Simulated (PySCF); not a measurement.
**C₃H₁₁NSi₂: density, localisation and related maps**

```
atom    x (Å)    y (Å)    z (Å)
   N   1.8957  -1.0158   0.5041
   C   1.9087   0.4155   0.2309
  Si   0.1217   1.0279  -0.0325
   C  -0.9082  -0.1379  -1.1519
  Si  -1.9789  -0.7215   0.3274
   C  -1.0569   0.5655   1.4140
   H   2.8395  -1.3645   0.6412
   H   1.3749  -1.2021   1.3538
   H   2.4080   1.0006   1.0189
   H   2.4876   0.5685  -0.6817
   H   0.1476   2.4557  -0.3871
   H  -0.3363  -0.9237  -1.6358
   H  -1.4672   0.3740  -1.9302
   H  -1.7521  -2.1129   0.7255
   H  -3.4188  -0.4787   0.1936
   H  -1.6865   1.3896   1.7383
   H  -0.5858   0.1716   2.3109
```

Geometry: GFN2-xTB.

Level of theory: PySCF 2.14.0, B3LYP/def2-SVPD, SCF density, gas phase.

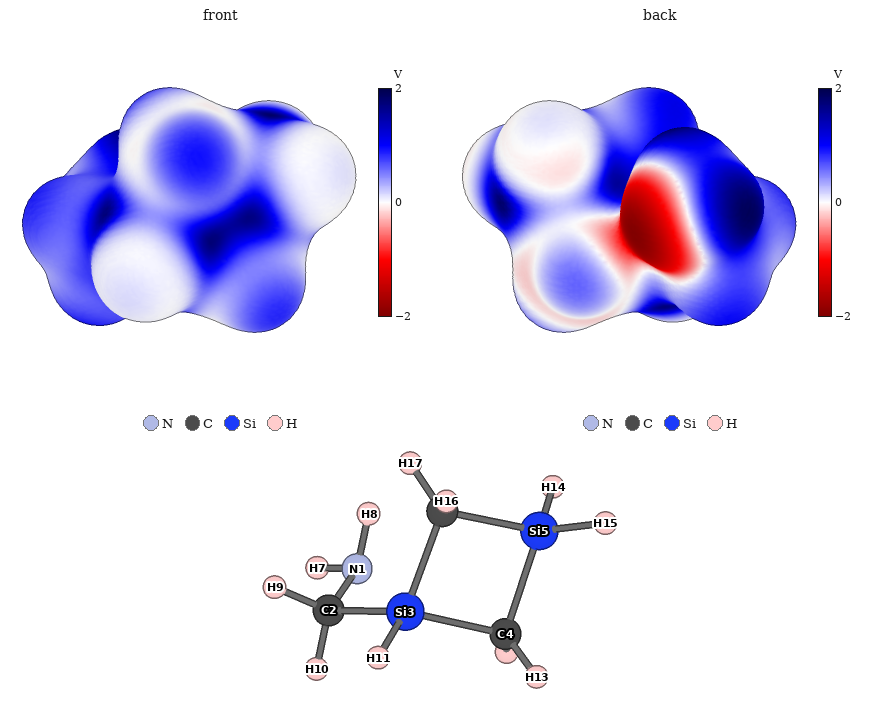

Figure 1. The electrostatic potential painted on the density surface at 0.004 e/bohr³, seen from the front and from behind; the colour scale runs from red (negative) to blue (positive). The bare structure is drawn below in the same view.

Question: Where is the surface potential most negative and most positive?

Answer: The most negative region (about −1.9 V) lies over N1, the most positive (about +1.9 V) over H7 and H8. N1 is a likely acceptor of a hydrogen bond.

Question: What dipole moment does the calculation give?

Answer: Its dipole moment is 1.43 D.

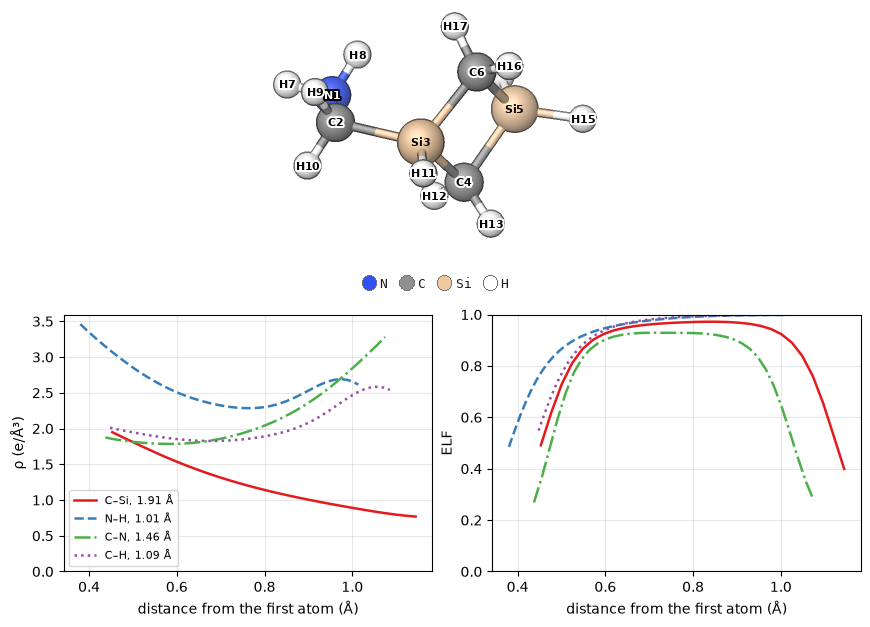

Figure 2. Electron density and ELF along straight lines between neighbouring atoms. The curves leave out the atomic cores. The structure is drawn too.

Question: Compare the contacts.

Answer: C–Si (1.91 Å): the density is about 0.94 e/Å³ at the midpoint; the ELF peaks at about 1 between the atoms; a covalent bond.
N–H (1.01 Å): ρ is about 2.8 e/Å³ halfway; the ELF climbs to about 1 towards the hydrogen, as it does in any bond to H (an ordinary covalent bond to hydrogen).
C–N (1.46 Å): the density is about 1.9 e/Å³ at the midpoint; the ELF peaks at about 0.95 between the atoms; a covalent bond.
C–H (1.09 Å): ρ is about 1.9 e/Å³ halfway; the ELF climbs to about 1 towards the hydrogen (an ordinary covalent bond to hydrogen).

Run time: the TDDFT B3LYP/def2-SVPD run behind this (17 atoms in its input) took 25 s on one thread of AMD EPYC 9R45, with a peak memory of 0.85 GiB. The host was shared with other jobs, which can slow a run.
